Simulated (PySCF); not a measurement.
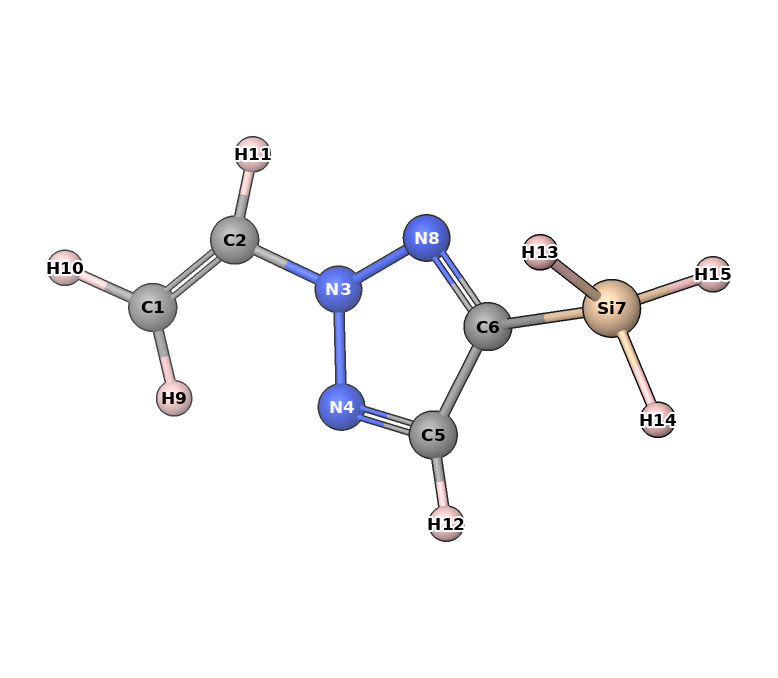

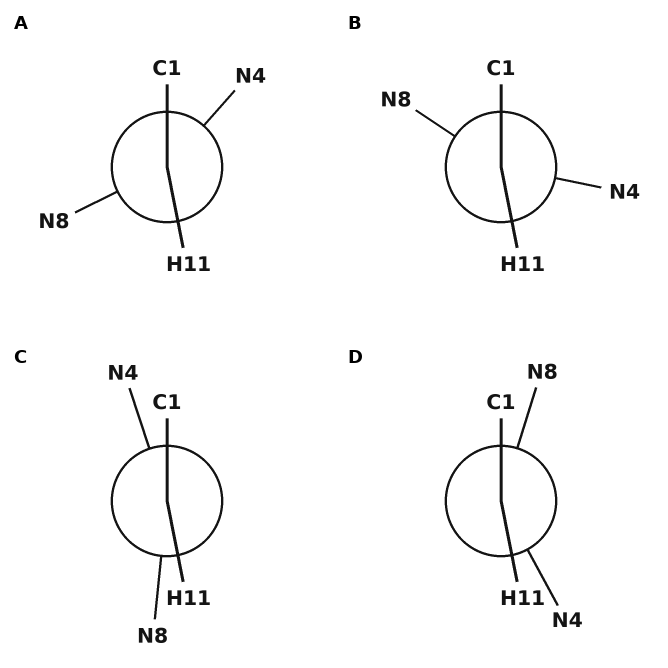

Depth is shown by fading: the farther an atom, the more it takes the colour of the background. Bonds that would overlap in a projection are set slightly apart. Geometry: a frame of a GFN2-xTB molecular-dynamics simulation, not a minimum.

Question: Which Newman projection shows the view along C2–N3, with C2 in front?

Answer: C. The torsion angle C1–C2–N3–N4 is −18°, synperiplanar.

Timing: the PBE0/pcSseg-1 NMR shielding run behind this (15 atoms in its input) needed 72 s of wall time on one thread (processor not recorded).
